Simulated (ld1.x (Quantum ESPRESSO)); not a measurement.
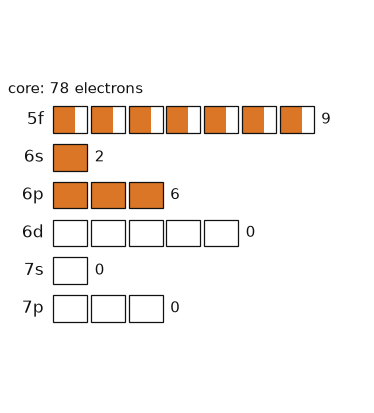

The valence shells of the reference configuration: a box for each of the 2l + 1 orbitals, shaded by the share of the shell that is filled, with the electron count at the right.

**Run report: Cf, pseudopotential generation (part 1 of 2)**

Californium (Cf, Z = 98), core [Xe] 4f14 5d10, reference valence 5f9 6s2 6p6 6d0 7s0 7p0 (an ion of charge +3), valence charge 20. Computed at this level: RRKJ potential, PBE, scalar-relativistic, made with ld1.x (Quantum ESPRESSO) 7.5.

## Input
```
 &input
   title='Cf', zed=98., rel=1, dft='PBE', iswitch=3,
   config='[Rn] 5f9 6d0 7s0 7p0',
   nld=4, rlderiv=2.75, eminld=-8.0, emaxld=5.0, deld=0.04
 /
 &inputp
   pseudotype=2, tm=.false., rho0=0.01, lloc=1,
   nlcc=.true., new_core_ps=.true., rcore=1.30,
   file_pseudopw='Cf.UPF', file_wfcaegen='ae.wfc', file_wfcncgen='nc.wfc', file_beta='beta', file_chi='chi'
 /
4
6S  1  0   2.00   0.00  1.98  1.98  0.0
6D  3  2   0.00   0.00  2.30  2.30  0.0
5F  4  3   9.00   0.00  1.25  1.25  0.0
6P  2  1   6.00   0.00  2.55  2.55  0.0
 &test
   configts(1)='5f9 6s2 6p6 6d0 7s0 7p0'
 /
```

## Input of the test run
```
 &input
   title='Cf', zed=98., rel=1, dft='PBE', iswitch=2,
   config='[Rn] 5f9 6d0 7s0 7p0'
 /
 &test
   file_pseudo='Cf.UPF', nconf=8,
   configts(1)='5f9 6s2 6p6 6d0 7s0 7p0',
   configts(2)='5f10 6s2 6p6 6d0 7s2 7p0',
   configts(3)='5f10 6s2 6p6 6d0 7s1 7p0',
   configts(4)='5f10 6s2 6p6 6d0 7s0 7p0',
   configts(5)='5f10 6s1 6p6 6d0 7s2 7p0',
   configts(6)='5f9 6s2 6p6 6d0 7s2 7p0',
   configts(7)='5f10 6s2 6p6 6d0.5 7s1.5 7p0',
   configts(8)='5f11 6s2 6p6 6d0 7s0 7p0'
 /
```

Launched with:
```bash
ld1.x < Cf.in > Cf.out
```

## Log
```
     Program LD1 v.7.5
     --------------------------- All-electron run ----------------------------

     Cf
     scalar relativistic calculation

     atomic number is 98.00
     dft =PBE   lsd =0 sic =0 latt =0  beta=0.20 tr2=1.0E-14
     Exchange-correlation= PBE
                           (   1   4   3   4   0   0   0)
     mesh =1297 r(mesh) = 100.99111 a.u. xmin = -7.00 dx = 0.01250
     1 Ry =  13.60569312 eV, c = 137.03599908

     n l     nl                  e(Ry)          e(Ha)          e(eV)
     1 0     1S 1( 2.00)     -9985.9697     -4992.9849   -135866.0399
     2 0     2S 1( 2.00)     -1915.4569      -957.7284    -26061.1181
     2 1     2P 1( 6.00)     -1550.5260      -775.2630    -21095.9807
     3 0     3S 1( 2.00)      -494.8299      -247.4149     -6732.5036
     3 1     3P 1( 6.00)      -395.1342      -197.5671     -5376.0753
     4 0     4S 1( 2.00)      -132.2120       -66.1060     -1798.8355
     4 1     4P 1( 6.00)       -99.7753       -49.8876     -1357.5116
     3 2     3D 1(10.00)      -317.6757      -158.8378     -4322.1980
     5 0     5S 1( 2.00)       -31.7949       -15.8974      -432.5916
     5 1     5P 1( 6.00)       -21.4778       -10.7389      -292.2202
     4 2     4D 1(10.00)       -70.2828       -35.1414      -956.2462
     6 0     6S 1( 2.00)        -6.2323        -3.1161       -84.7944
     5 2     5D 1(10.00)       -11.4866        -5.7433      -156.2825
     4 3     4F 1(14.00)       -40.0796       -20.0398      -545.3111
     6 1     6P 1( 6.00)        -3.7792        -1.8896       -51.4184
     5 3     5F 1( 9.00)        -2.4148        -1.2074       -32.8553
     6 2     6D 1( 0.00)        -1.7167        -0.8584       -23.3571
     7 0     7S 1( 0.00)        -1.7592        -0.8796       -23.9352
     7 1     7P 1( 0.00)        -1.2416        -0.6208       -16.8925

     final scf error:  9.3E-16 reached in  42 iterations

     Etot =  -65888.227960 Ry,  -32944.113980 Ha, -896455.010035 eV

     Ekin =   80035.506801 Ry,   40017.753400 Ha, 1088938.544471 eV
     Encl = -168946.240299 Ry,  -84473.120149 Ha,-2298630.699789 eV
     Eh   =   24081.222732 Ry,   12040.611366 Ha,  327641.726521 eV
     Exc  =   -1058.717193 Ry,    -529.358597 Ha,  -14404.581238 eV

     normalization and overlap integrals

     s(1S/1S) =  1.000000  <r> =   0.0124  <r2> =    0.0002  r(max) =   0.0072
     s(2S/2S) =  1.000000  <r> =   0.0519  <r2> =    0.0032  r(max) =   0.0435
     s(2P/2P) =  1.000000  <r> =   0.0494  <r2> =    0.0030  r(max) =   0.0379
     s(3S/3S) =  1.000000  <r> =   0.1341  <r2> =    0.0206  r(max) =   0.1243
     s(3P/3P) =  1.000000  <r> =   0.1401  <r2> =    0.0228  r(max) =   0.1291
     s(4S/4S) =  1.000000  <r> =   0.2886  <r2> =    0.0939  r(max) =   0.2767
     s(4P/4P) =  1.000000  <r> =   0.3140  <r2> =    0.1119  r(max) =   0.2982
     s(3D/3D) =  1.000000  <r> =   0.1278  <r2> =    0.0191  r(max) =   0.1057
     s(5S/5S) =  1.000000  <r> =   0.5886  <r2> =    0.3871  r(max) =   0.5641
     s(5P/5P) =  1.000000  <r> =   0.6667  <r2> =    0.4986  r(max) =   0.6313
     s(4D/4D) =  1.000000  <r> =   0.3247  <r2> =    0.1211  r(max) =   0.3020
     s(6S/6S) =  1.000000  <r> =   1.2856  <r2> =    1.8448  r(max) =   1.1794
     s(5D/5D) =  1.000000  <r> =   0.7716  <r2> =    0.6758  r(max) =   0.7065
     s(4F/4F) =  1.000000  <r> =   0.3156  <r2> =    0.1158  r(max) =   0.2567
     s(6P/6P) =  1.000000  <r> =   1.5972  <r2> =    2.8613  r(max) =   1.4227
     s(5F/5F) =  1.000000  <r> =   1.1237  <r2> =    1.5269  r(max) =   0.8629
     s(6D/6D) =  1.000000  <r> =   2.3521  <r2> =    6.2859  r(max) =   1.9938
     s(7S/7S) =  1.000000  <r> =   2.9980  <r2> =    9.9610  r(max) =   2.7595
     s(7P/7P) =  1.000000  <r> =   3.7482  <r2> =   15.5958  r(max) =   3.4992

     ------------------------ End of All-electron run ------------------------

     --------------------- Generating NC pseudopotential ---------------------

      Generating local pot.: lloc=1, matching radius rcloc =   2.5500

      Computing core charge for nlcc:

       r > 1.30 : true rho core
      Core charge pseudized with two Bessel functions
      Integrated core pseudo-charge :  14.05

      Wfc   6S  rcut= 1.994  Estimated cut-off energy=       13.96 Ry
      Using 4 Bessel functions for this wfc, rho(0) = 0.010
      This function has    0 nodes for 0 < r <    1.994

      Wfc   6D  rcut= 2.316  Estimated cut-off energy=       43.26 Ry
      This function has    0 nodes for 0 < r <    2.316

      Wfc   5F  rcut= 1.240  Estimated cut-off energy=      192.32 Ry
      This function has    0 nodes for 0 < r <    1.240

     ------------------- End of pseudopotential generation -------------------

     --------------------------- All-electron run ----------------------------

     Cf
     scalar relativistic calculation

     atomic number is 98.00
     dft =PBE   lsd =0 sic =0 latt =0  beta=0.20 tr2=1.0E-14
     Exchange-correlation= PBE
                           (   1   4   3   4   0   0   0)
     mesh =1297 r(mesh) = 100.99111 a.u. xmin = -7.00 dx = 0.01250
     1 Ry =  13.60569312 eV, c = 137.03599908

     n l     nl                  e(Ry)          e(Ha)          e(eV)
     1 0     1S 1( 2.00)     -9985.9697     -4992.9849   -135866.0399
     2 0     2S 1( 2.00)     -1915.4569      -957.7284    -26061.1181
     2 1     2P 1( 6.00)     -1550.5260      -775.2630    -21095.9807
     3 0     3S 1( 2.00)      -494.8299      -247.4149     -6732.5036
     3 1     3P 1( 6.00)      -395.1342      -197.5671     -5376.0753
     4 0     4S 1( 2.00)      -132.2120       -66.1060     -1798.8355
     4 1     4P 1( 6.00)       -99.7753       -49.8876     -1357.5116
     3 2     3D 1(10.00)      -317.6757      -158.8378     -4322.1980
     5 0     5S 1( 2.00)       -31.7949       -15.8974      -432.5916
     5 1     5P 1( 6.00)       -21.4778       -10.7389      -292.2202
     4 2     4D 1(10.00)       -70.2828       -35.1414      -956.2462
     6 0     6S 1( 2.00)        -6.2323        -3.1161       -84.7944
     5 2     5D 1(10.00)       -11.4866        -5.7433      -156.2825
     4 3     4F 1(14.00)       -40.0796       -20.0398      -545.3111
     6 1     6P 1( 6.00)        -3.7792        -1.8896       -51.4184
     5 3     5F 1( 9.00)        -2.4148        -1.2074       -32.8553
     6 2     6D 1( 0.00)        -1.7167        -0.8584       -23.3571
     7 0     7S 1( 0.00)        -1.7592        -0.8796       -23.9352
     7 1     7P 1( 0.00)        -1.2416        -0.6208       -16.8925

     final scf error:  9.3E-16 reached in  42 iterations

     Etot =  -65888.227960 Ry,  -32944.113980 Ha, -896455.010035 eV

     Ekin =   80035.506801 Ry,   40017.753400 Ha, 1088938.544471 eV
     Encl = -168946.240299 Ry,  -84473.120149 Ha,-2298630.699789 eV
     Eh   =   24081.222732 Ry,   12040.611366 Ha,  327641.726521 eV
     Exc  =   -1058.717193 Ry,    -529.358597 Ha,  -14404.581238 eV

     normalization and overlap integrals

     s(1S/1S) =  1.000000  <r> =   0.0124  <r2> =    0.0002  r(max) =   0.0072
     s(2S/2S) =  1.000000  <r> =   0.0519  <r2> =    0.0032  r(max) =   0.0435
     s(2P/2P) =  1.000000  <r> =   0.0494  <r2> =    0.0030  r(max) =   0.0379
     s(3S/3S) =  1.000000  <r> =   0.1341  <r2> =    0.0206  r(max) =   0.1243
     s(3P/3P) =  1.000000  <r> =   0.1401  <r2> =    0.0228  r(max) =   0.1291
     s(4S/4S) =  1.000000  <r> =   0.2886  <r2> =    0.0939  r(max) =   0.2767
     s(4P/4P) =  1.000000  <r> =   0.3140  <r2> =    0.1119  r(max) =   0.2982
     s(3D/3D) =  1.000000  <r> =   0.1278  <r2> =    0.0191  r(max) =   0.1057
     s(5S/5S) =  1.000000  <r> =   0.5886  <r2> =    0.3871  r(max) =   0.5641
     s(5P/5P) =  1.000000  <r> =   0.6667  <r2> =    0.4986  r(max) =   0.6313
     s(4D/4D) =  1.000000  <r> =   0.3247  <r2> =    0.1211  r(max) =   0.3020
     s(6S/6S) =  1.000000  <r> =   1.2856  <r2> =    1.8448  r(max) =   1.1794
     s(5D/5D) =  1.000000  <r> =   0.7716  <r2> =    0.6758  r(max) =   0.7065
     s(4F/4F) =  1.000000  <r> =   0.3156  <r2> =    0.1158  r(max) =   0.2567
     s(6P/6P) =  1.000000  <r> =   1.5972  <r2> =    2.8613  r(max) =   1.4227
     s(5F/5F) =  1.000000  <r> =   1.1237  <r2> =    1.5269  r(max) =   0.8629
     s(6D/6D) =  1.000000  <r> =   2.3521  <r2> =    6.2859  r(max) =   1.9938
     s(7S/7S) =  1.000000  <r> =   2.9980  <r2> =    9.9610  r(max) =   2.7595
     s(7P/7P) =  1.000000  <r> =   3.7482  <r2> =   15.5958  r(max) =   3.4992

     ------------------------ End of All-electron run ------------------------

     Computing logarithmic derivative in   2.74231

       Warning: n=4, l=3 expected 0 nodes, found 1
       Setting wfc to zero for this iteration
       (This warning will only be printed once per wavefunction)

       Warning: n=1, l=0 expected 0 nodes, found 1
       Setting wfc to zero for this iteration
       (This warning will only be printed once per wavefunction)

       Warning: n=2, l=0 expected 1 nodes, found 2
       Setting wfc to zero for this iteration
       (This warning will only be printed once per wavefunction)

       Warning: n=3, l=1 expected 1 nodes, found 0
       Setting wfc to zero for this iteration
       (This warning will only be printed once per wavefunction)

     Computing logarithmic derivative in   2.74231
     Computing the partial wave expansion
     R is outside the sphere for l=    0 j= 0.00
       no projector for channel:   1
     R is outside the sphere for l=    2 j= 0.00
     R is outside the sphere for l=    3 j= 0.00

     ---------------------- Testing the pseudopotential ----------------------

     Cf
     scalar relativistic calculation

     atomic number is 98.00   valence charge is 20.00
     dft =PBE   lsd =0 sic =0 latt =0  beta=0.20 tr2=1.0E-14
     mesh =1297 r(mesh) = 100.99111 xmin = -7.00 dx = 0.01250

     n l     nl             e AE (Ry)        e PS (Ry)    De AE-PS (Ry)
     4 3     5F   1( 9.00)       -2.41482       -2.41482        0.00000
     1 0     6S   1( 2.00)       -6.23227       -6.23227       -0.00000
     2 1     6P   1( 6.00)       -3.77918       -3.77918        0.00000
     3 2     6D   1( 0.00)       -1.71671       -1.71671        0.00000
     2 0     7S   1( 0.00)       -1.75921       -2.25319        0.49398  !
     3 1     7P   1( 0.00)       -1.24157       -0.37247       -0.86910  !

     eps = 4.8E-15  iter = 22

     Etot =  -65888.227960 Ry,  -32944.113980 Ha, -896455.010035 eV
     Etotps =  -283.623342 Ry,    -141.811671 Ha,   -3858.892152 eV

     Ekin =     169.688288 Ry,      84.844144 Ha,    2308.726768 eV
     Encl =    -475.636752 Ry,    -237.818376 Ha,   -6471.367684 eV
     Ehrt =     199.214578 Ry,      99.607289 Ha,    2710.452407 eV
     Ecxc =     -63.810586 Ry,     -31.905293 Ha,    -868.187250 eV
     (Ecc =     -32.095130 Ry,     -16.047565 Ha,    -436.676487 eV)
     Epseu=    -113.078869 Ry,     -56.539435 Ha,   -1538.516393 eV

     ---------------------- End of pseudopotential test ----------------------
```

## Output of the test run (extracts)
```
     ---------------------- Testing the pseudopotential ----------------------

     Cf
     scalar relativistic calculation

     atomic number is 98.00   valence charge is 20.00
     dft =PBE   lsd =0 sic =0 latt =0  beta=0.20 tr2=1.0E-14
     mesh =1297 r(mesh) = 100.99111 xmin = -7.00 dx = 0.01250

     n l     nl             e AE (Ry)        e PS (Ry)    De AE-PS (Ry)
     4 3     5F   1( 9.00)       -2.41482       -2.41482        0.00000
     1 0     6S   1( 2.00)       -6.23227       -6.23227       -0.00000
     2 1     6P   1( 6.00)       -3.77918       -3.77918        0.00000
     3 2     6D   1( 0.00)       -1.71671       -1.71671        0.00000
     2 0     7S   1( 0.00)       -1.75921       -2.25319        0.49398  !
     3 1     7P   1( 0.00)       -1.24157       -0.37247       -0.86910  !

     eps = 1.3E-15  iter = 16

     Etot =  -65888.227960 Ry,  -32944.113980 Ha, -896455.010036 eV
     Etotps =  -283.623340 Ry,    -141.811670 Ha,   -3858.892127 eV

     Ekin =     169.688291 Ry,      84.844145 Ha,    2308.726808 eV
     Encl =    -475.636752 Ry,    -237.818376 Ha,   -6471.367689 eV
     Ehrt =     199.214578 Ry,      99.607289 Ha,    2710.452412 eV
     Ecxc =     -63.810586 Ry,     -31.905293 Ha,    -868.187251 eV
     (Ecc =     -32.095130 Ry,     -16.047565 Ha,    -436.676487 eV)
     Epseu=    -113.078870 Ry,     -56.539435 Ha,   -1538.516407 eV

     ---------------------- End of pseudopotential test ----------------------

     ---------------------- Testing the pseudopotential ----------------------

     Cf
     scalar relativistic calculation

     atomic number is 98.00   valence charge is 20.00
     dft =PBE   lsd =0 sic =0 latt =0  beta=0.20 tr2=1.0E-14
     mesh =1297 r(mesh) = 100.99111 xmin = -7.00 dx = 0.01250

     n l     nl             e AE (Ry)        e PS (Ry)    De AE-PS (Ry)
     4 3     5F   1(10.00)       -0.29874       -0.11052       -0.18822  !
     1 0     6S   1( 2.00)       -4.13769       -3.96111       -0.17658  !
     2 1     6P   1( 6.00)       -1.77423       -1.61561       -0.15863  !
     3 2     6D   1( 0.00)       -0.05583       -0.01675       -0.03908  !
     2 0     7S   1( 2.00)       -0.29192       -0.34254        0.05062  !
     3 1     7P   1( 0.00)       -0.06403       -0.06403        0.00000

     eps = 1.1E-15  iter = 41

     Etot =  -65891.492463 Ry,  -32945.746231 Ha, -896499.425865 eV
     Etotps =  -287.176422 Ry,    -143.588211 Ha,   -3907.234274 eV
     dEtot_ae =      -3.264503 Ry
     dEtot_ps =      -3.553082 Ry,   Delta E=       0.288579 Ry

     Ekin =     174.236652 Ry,      87.118326 Ha,    2370.610413 eV
     Encl =    -521.679024 Ry,    -260.839512 Ha,   -7097.804707 eV
     Ehrt =     240.762336 Ry,     120.381168 Ha,    3275.738458 eV
     Ecxc =     -66.022571 Ry,     -33.011285 Ha,    -898.282835 eV
     (Ecc =     -32.095130 Ry,     -16.047565 Ha,    -436.676487 eV)
     Epseu=    -114.473815 Ry,     -57.236908 Ha,   -1557.495602 eV

     ---------------------- End of pseudopotential test ----------------------

     ---------------------- Testing the pseudopotential ----------------------

     Cf
     scalar relativistic calculation

     atomic number is 98.00   valence charge is 20.00
     dft =PBE   lsd =0 sic =0 latt =0  beta=0.20 tr2=1.0E-14
     mesh =1297 r(mesh) = 100.99111 xmin = -7.00 dx = 0.01250

     n l     nl             e AE (Ry)        e PS (Ry)    De AE-PS (Ry)
     4 3     5F   1(10.00)       -0.78550       -0.66833       -0.11717  !
     1 0     6S   1( 2.00)       -4.62806       -4.52027       -0.10779  !
     2 1     6P   1( 6.00)       -2.26369       -2.16782       -0.09587  !
     3 2     6D   1( 0.00)       -0.47340       -0.42104       -0.05236  !
     2 0     7S   1( 1.00)       -0.68737       -0.82126        0.13389  !
     3 1     7P   1( 0.00)       -0.37630       -0.37630        0.00000

     eps = 4.6E-15  iter = 37

     Etot =  -65891.007901 Ry,  -32945.503950 Ha, -896492.833064 eV
     Etotps =  -286.602751 Ry,    -143.301376 Ha,   -3899.429079 eV
     dEtot_ae =      -2.779941 Ry
     dEtot_ps =      -2.979411 Ry,   Delta E=       0.199470 Ry

     Ekin =     175.790060 Ry,      87.895030 Ha,    2391.745609 eV
     Encl =    -510.516233 Ry,    -255.258116 Ha,   -6945.927198 eV
     Ehrt =     229.936853 Ry,     114.968426 Ha,    3128.450255 eV
     Ecxc =     -65.622824 Ry,     -32.811412 Ha,    -892.844005 eV
     (Ecc =     -32.095130 Ry,     -16.047565 Ha,    -436.676487 eV)
     Epseu=    -116.190607 Ry,     -58.095303 Ha,   -1580.853741 eV

     ---------------------- End of pseudopotential test ----------------------

     ---------------------- Testing the pseudopotential ----------------------

     Cf
     scalar relativistic calculation

     atomic number is 98.00   valence charge is 20.00
     dft =PBE   lsd =0 sic =0 latt =0  beta=0.20 tr2=1.0E-14
     mesh =1297 r(mesh) = 100.99111 xmin = -7.00 dx = 0.01250

     n l     nl             e AE (Ry)        e PS (Ry)    De AE-PS (Ry)
     4 3     5F   1(10.00)       -1.34745       -0.00184       -1.34560  !
     1 0     6S   1( 2.00)       -5.19505       -1.55564       -3.63942  !
     2 1     6P   1( 6.00)       -2.82602       -0.00000       -2.82602  !
     3 2     6D   1( 0.00)       -0.96384       -0.96384        0.00000
     2 0     7S   1( 0.00)       -1.13041       -1.13041        0.00000
     3 1     7P   1( 0.00)       -0.72983       -0.72983        0.00000

     eps = 5.0E-15  iter = 81

     Etot =  -65890.101705 Ry,  -32945.050853 Ha, -896480.503644 eV
     Etotps =   -53.124048 Ry,     -26.562024 Ha,    -722.789496 eV
     dEtot_ae =      -1.873746 Ry
     dEtot_ps =     230.499292 Ry,   Delta E=    -232.373038 Ry

     Ekin =     108.122948 Ry,      54.061474 Ha,    1471.087647 eV
     Encl =    -138.994507 Ry,     -69.497253 Ha,   -1891.116603 eV
     Ehrt =      18.903184 Ry,       9.451592 Ha,     257.190926 eV
     Ecxc =     -41.155674 Ry,     -20.577837 Ha,    -559.951467 eV
     (Ecc =     -32.095130 Ry,     -16.047565 Ha,    -436.676487 eV)

     ---------------------- End of pseudopotential test ----------------------

     ---------------------- Testing the pseudopotential ----------------------

     Cf
     scalar relativistic calculation

     atomic number is 98.00   valence charge is 20.00
     dft =PBE   lsd =0 sic =0 latt =0  beta=0.20 tr2=1.0E-14
     mesh =1297 r(mesh) = 100.99111 xmin = -7.00 dx = 0.01250

     n l     nl             e AE (Ry)        e PS (Ry)    De AE-PS (Ry)
     4 3     5F   1(10.00)       -1.15859       -1.75934        0.60075  !
     1 0     6S   1( 1.00)       -4.99292       -6.47227        1.47935  !
     2 1     6P   1( 6.00)       -2.56926       -3.20050        0.63123  !
     3 2     6D   1( 0.00)       -0.63428       -0.82457        0.19028  !
     2 0     7S   1( 2.00)       -0.79491       -1.58612        0.79121  !
     3 1     7P   1( 0.00)       -0.43321       -0.43321        0.00000

     eps = 5.4E-15  iter = 61

     Etot =  -65886.944811 Ry,  -32943.472405 Ha, -896437.551907 eV
     Etotps =  -284.127899 Ry,    -142.063949 Ha,   -3865.756998 eV
     dEtot_ae =       1.283149 Ry
     dEtot_ps =      -0.504559 Ry,   Delta E=       1.787708 Ry

     Ekin =     176.556068 Ry,      88.278034 Ha,    2402.167687 eV
     Encl =    -486.833103 Ry,    -243.416551 Ha,   -6623.701800 eV
     Ehrt =     210.085761 Ry,     105.042880 Ha,    2858.362387 eV
     Ecxc =     -64.524808 Ry,     -32.262404 Ha,    -877.904734 eV
     (Ecc =     -32.095130 Ry,     -16.047565 Ha,    -436.676487 eV)
     Epseu=    -119.411817 Ry,     -59.705909 Ha,   -1624.680538 eV

     ---------------------- End of pseudopotential test ----------------------
```

(Continued in part 2.) Outcome of the run: generated, with a spurious state above the valence levels; ld1.x warns of wrong node counts.

Run time: the run behind this took 4.7 s of wall time on one thread (processor not recorded).
